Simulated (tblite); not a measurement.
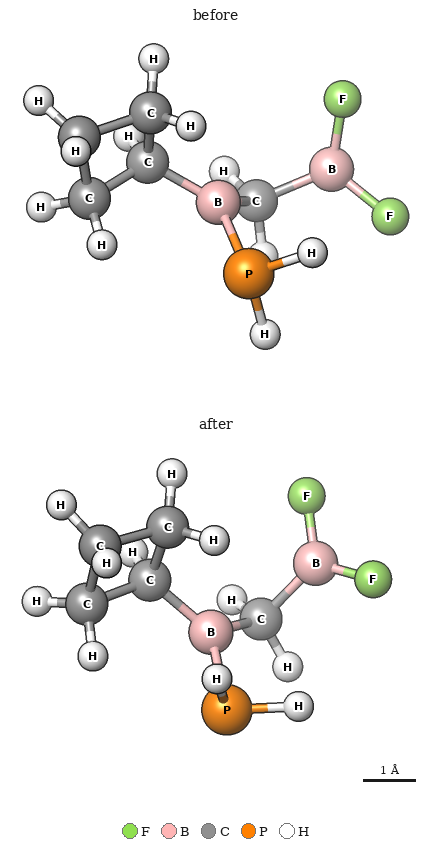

The structure of C$_{5}$H$_{11}$B$_{2}$F$_{2}$P before (top) and after (bottom) a relaxation, at one scale.

A ball-and-stick model, seen at a tilt.

These are results of GFN2-xTB geometry optimisation, gas phase (tblite), not measurements. 

Question: Describe what moved and what it gained.

Answer: The atom that moves furthest after the best rigid fit is an H atom (1.88 Å). Largest moves by element: H 1.88 Å, F 1.17 Å, P 0.77 Å, B 0.51 Å, C 0.43 Å. Near-neighbour distances that change, for instance: B–F 1.472 → 1.321 Å, B–F 1.452 → 1.320 Å, H–P 1.455 → 1.383 Å, C–C 1.491 → 1.547 Å. Bond angles that change, for instance: H–P–H 107.0° → 95.4°, B–P–H 110.3° → 99.1°, B–P–H 107.1° → 98.1°. Among other motions, torsion angles change about B–C by about 30°. After 174 geometry steps the energy has fallen by 44.6 kcal/mol. The run took 5 s on 1 thread of Intel(R) Xeon(R) Processor @ 2.50GHz (shared host).
